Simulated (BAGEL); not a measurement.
# Mg2N2H6 ((HMg-mu-NH2)2): HF/STO-3G (density fitting with qzvpp-jkfit)

Aim: the energy change on altering one bond length of Mg2N2H6 ((HMg-mu-NH2)2) at HF/STO-3G (density fitting with qzvpp-jkfit), from 2 runs. 

Program for the calculation: BAGEL 1.2.2.

1 further run of the same task is left out (set aside as unsound or not needed).

### 1 Starting point

Mg2N2H6: 10 atoms, total charge 0, spin state singlet. The shape comes from GFN2-xTB, which is rough for such elements, and wasn't checked as a minimum.

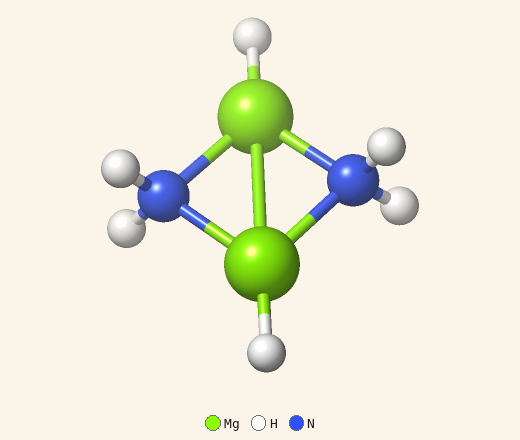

Viewed from a chosen angle; magnesium green, hydrogen white, nitrogen blue.

### 2 The energy at HF/STO-3G (density fitting with qzvpp-jkfit)

Input file hf.json:

```json
{ "bagel": [

{
  "title": "molecule",
  "basis": "sto-3g",
  "df_basis": "qzvpp-jkfit",
  "angstrom": true,
  "geometry": [
    { "atom": "Mg", "xyz": [    1.338360,    0.284230,    0.258160 ] },
    { "atom": "H", "xyz": [    2.868610,    0.527950,    0.583890 ] },
    { "atom": "N", "xyz": [   -0.374750,    0.579170,    1.303520 ] },
    { "atom": "Mg", "xyz": [   -1.334070,   -0.319830,   -0.242200 ] },
    { "atom": "H", "xyz": [   -2.829770,   -0.790830,   -0.466730 ] },
    { "atom": "N", "xyz": [    0.364300,   -0.504920,   -1.336630 ] },
    { "atom": "H", "xyz": [   -0.629740,    1.547110,    1.499900 ] },
    { "atom": "H", "xyz": [   -0.438000,    0.102730,    2.203460 ] },
    { "atom": "H", "xyz": [    0.408620,    0.029650,   -2.204240 ] },
    { "atom": "H", "xyz": [    0.626430,   -1.455260,   -1.599130 ] }
  ]
},
{
  "title": "hf",
  "charge": 0
},
{
  "title": "print",
  "file": "orbitals.molden",
  "orbitals": true
}

]}
```

Run with:

```
BAGEL_NUM_THREADS=1 BAGEL hf.json > hf.out
```

The program printed:

```text
* using 1 threads per process

  ===============================================================
  ===============================================================

  *** Geometry ***

  { "atom" : "Mg", "xyz" : [      2.529134,      0.537117,      0.487852 ] },
  { "atom" : "H", "xyz" : [      5.420887,      0.997681,      1.103392 ] },
  { "atom" : "N", "xyz" : [     -0.708175,      1.094473,      2.463296 ] },
  { "atom" : "Mg", "xyz" : [     -2.521027,     -0.604391,     -0.457692 ] },
  { "atom" : "H", "xyz" : [     -5.347490,     -1.494452,     -0.881992 ] },
  { "atom" : "N", "xyz" : [      0.688427,     -0.954161,     -2.525865 ] },
  { "atom" : "H", "xyz" : [     -1.190036,      2.923614,      2.834400 ] },
  { "atom" : "H", "xyz" : [     -0.827700,      0.194132,      4.163936 ] },
  { "atom" : "H", "xyz" : [      0.772180,      0.056030,     -4.165410 ] },
  { "atom" : "H", "xyz" : [      1.183781,     -2.750043,     -3.021918 ] },

  Number of auxiliary basis functions:      486

  Since a DF basis is specified, we compute 2- and 3-index integrals:
    o Being stored without compression. Storage requirement is 0.004 GB

  Number of basis functions:       34
  Number of electrons      :       44

    * METHOD: MOLECULE                             0.15

  *** RHF ***

  === Nuclear Repulsion ===
   179.3388686187

      * DIIS with orbital gradients will be used.

  === RHF iteration (sto-3g) ===
      0       -505.25045042          0.01416998           0.02
      1       -505.33073557          0.00349558           0.02
      2       -505.33654769          0.00098495           0.02
      3       -505.33703681          0.00005538           0.02
      4       -505.33703862          0.00000979           0.02
      5       -505.33703867          0.00000123           0.02
      6       -505.33703867          0.00000012           0.02
      7       -505.33703867          0.00000002           0.02
      8       -505.33703867          0.00000000           0.02
    * SCF iteration converged.

    * Permanent dipole moment:
           (    0.028149,    -0.167889,     0.074983) a.u.

    * METHOD: HF                                   0.23

    * METHOD: PRINT                                0.00

  ===============================================================
```

It took 0.62 s on 1 thread of Arm Neoverse V2, shared host.

### 3 The distorted shape at the same level

Input file input.json:

```json
{ "bagel" : [

{
  "title" : "molecule",
  "basis" : "sto-3g",
  "df_basis" : "qzvpp-jkfit",
  "angstrom" : "true",
  "geometry" : [
    { "atom" : "Mg", "xyz" : [    1.357334,    0.427157,   -0.011813 ] },
    { "atom" : "H", "xyz" : [    2.887584,    0.670877,    0.313917 ] },
    { "atom" : "N", "xyz" : [   -0.355776,    0.722097,    1.033547 ] },
    { "atom" : "Mg", "xyz" : [   -1.315096,   -0.176903,   -0.512173 ] },
    { "atom" : "H", "xyz" : [   -2.810796,   -0.647903,   -0.736703 ] },
    { "atom" : "N", "xyz" : [    0.383274,   -0.361993,   -1.606603 ] },
    { "atom" : "H", "xyz" : [   -0.610766,    1.690037,    1.229927 ] },
    { "atom" : "H", "xyz" : [   -0.438000,    0.102730,    2.203460 ] },
    { "atom" : "H", "xyz" : [    0.427594,    0.172577,   -2.474213 ] },
    { "atom" : "H", "xyz" : [    0.645404,   -1.312333,   -1.869103 ] }
  ]
},
{
  "title" : "hf"
},
{
  "title" : "print",
  "file" : "orbitals.molden",
  "orbitals" : "true"
}

]}
```

Run with:

```
BAGEL_NUM_THREADS=1 BAGEL input.json > input.out
```

The program printed:

```text
* using 1 threads per process

  ===============================================================
  ===============================================================

  *** Geometry ***

  { "atom" : "Mg", "xyz" : [      2.564990,      0.807210,     -0.022323 ] },
  { "atom" : "H", "xyz" : [      5.456743,      1.267774,      0.593217 ] },
  { "atom" : "N", "xyz" : [     -0.672319,      1.364566,      1.953121 ] },
  { "atom" : "Mg", "xyz" : [     -2.485171,     -0.334298,     -0.967867 ] },
  { "atom" : "H", "xyz" : [     -5.311635,     -1.224359,     -1.392167 ] },
  { "atom" : "N", "xyz" : [      0.724283,     -0.684068,     -3.036040 ] },
  { "atom" : "H", "xyz" : [     -1.154180,      3.193707,      2.324225 ] },
  { "atom" : "H", "xyz" : [     -0.827700,      0.194132,      4.163936 ] },
  { "atom" : "H", "xyz" : [      0.808036,      0.326123,     -4.675585 ] },
  { "atom" : "H", "xyz" : [      1.219637,     -2.479950,     -3.532093 ] },

  Number of auxiliary basis functions:      486

  Since a DF basis is specified, we compute 2- and 3-index integrals:
    o Being stored without compression. Storage requirement is 0.004 GB

  Number of basis functions:       34
  Number of electrons      :       44

    * METHOD: MOLECULE                             0.15

  *** RHF ***

  === Nuclear Repulsion ===
   177.9860294610

      * DIIS with orbital gradients will be used.

  === RHF iteration (sto-3g) ===
      0       -505.18954100          0.01469185           0.02
      1       -505.27243723          0.00407897           0.02
      2       -505.27961309          0.00119023           0.03
      3       -505.28028421          0.00012167           0.02
      4       -505.28029061          0.00003577           0.02
      5       -505.28029130          0.00000632           0.02
      6       -505.28029132          0.00000157           0.02
      7       -505.28029133          0.00000035           0.02
      8       -505.28029133          0.00000008           0.02
      9       -505.28029133          0.00000002           0.02
     10       -505.28029133          0.00000000           0.02
    * SCF iteration converged.

    * Permanent dipole moment:
           (    0.015096,    -0.213664,     0.197708) a.u.

    * METHOD: HF                                   0.29

    * METHOD: PRINT                                0.00

  ===============================================================
```

It took 0.68 s on 1 thread of Arm Neoverse V2, shared host.

### 4 Results

At HF/STO-3G (density fitting with qzvpp-jkfit):

| quantity | value |
| --- | --- |
| first shape: total energy | -505.33704 Eh |
| first shape: dipole moment | 0.47 D |
| first shape: HOMO energy | -6.49 eV |
| first shape: LUMO energy | 13.04 eV |
| first shape: HOMO–LUMO gap | 19.53 eV |
| distorted shape: total energy | -505.28029 Eh |
| distorted shape: dipole moment | 0.74 D |
| distorted shape: HOMO energy | -6.52 eV |
| distorted shape: LUMO energy | 11.28 eV |
| distorted shape: HOMO–LUMO gap | 17.79 eV |
| energy change with the N3–H8 bond stretched from 1.020 to 1.326 Å | 1.544 eV |

**Reading.** With the N3–H8 bond stretched from 1.020 to 1.326 Å the energy rises by 1.54 eV (149 kJ/mol). The first shape isn't relaxed at this level, so the change isn't measured from a minimum. The minimal basis adds a large error of its own.
